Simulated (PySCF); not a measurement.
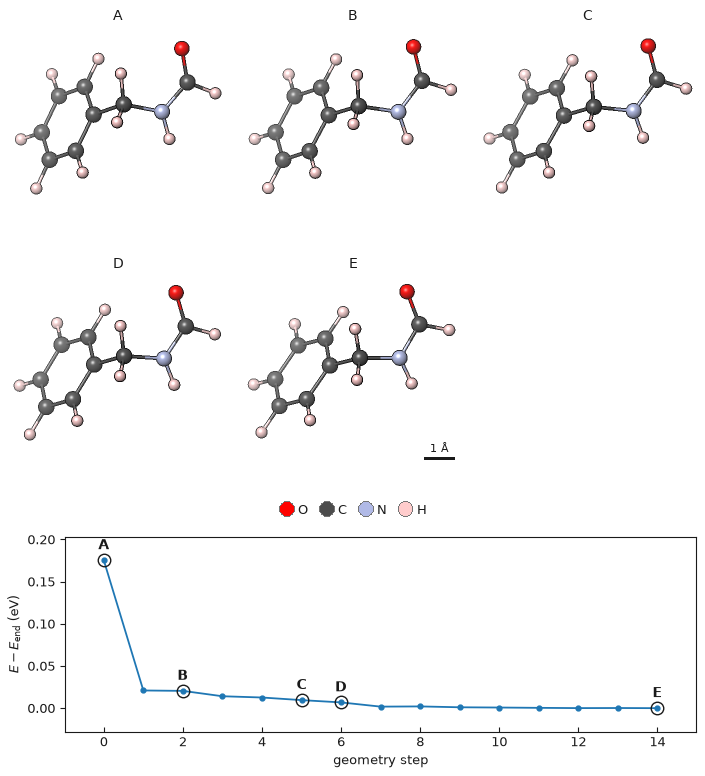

Frames of a relaxation of C₈H₉NO, marked on the history of the run. Style: ball-and-stick. Shown from a free direction.

The start comes from GFN2-xTB. Its atoms were then displaced at random by about 0.01 Å.

Computed with PBE0-D3(BJ)/def2-SVP geometry optimisation, gas phase in PySCF 2.14.0, density-fitted response routines. 

Describe the path.

Answer. The largest move after the best rigid fit is that of an H atom, 0.40 Å. Largest moves by element: H 0.40 Å, O 0.38 Å, C 0.24 Å, N 0.11 Å. Some distances before and after: C–C 1.542 → 1.509 Å, C–H 1.067 → 1.094 Å, C–C 1.369 → 1.392 Å, C–H 1.096 → 1.117 Å. Among the angles between lasting bonds that change: N–C–C 109.0° → 113.3°, N–C–H 109.2° → 105.9°, H–C–H 111.1° → 107.8°. Over 14 geometry steps the energy falls by 0.175 eV. The run took 5.2 min on 1 thread of Intel(R) Xeon(R) Platinum 8259CL CPU @ 2.50GHz, with other jobs on the host. From step 0 to 2: the O atom moves most (0.13 Å), energy −0.155 eV. From step 2 to 5: an H atom moves most (0.07 Å), energy −0.011 eV. From step 5 to 6: H atoms move most (0.10 Å), energy −0.003 eV. From step 6 to 14: H atoms move most (0.15 Å), energy −0.007 eV.
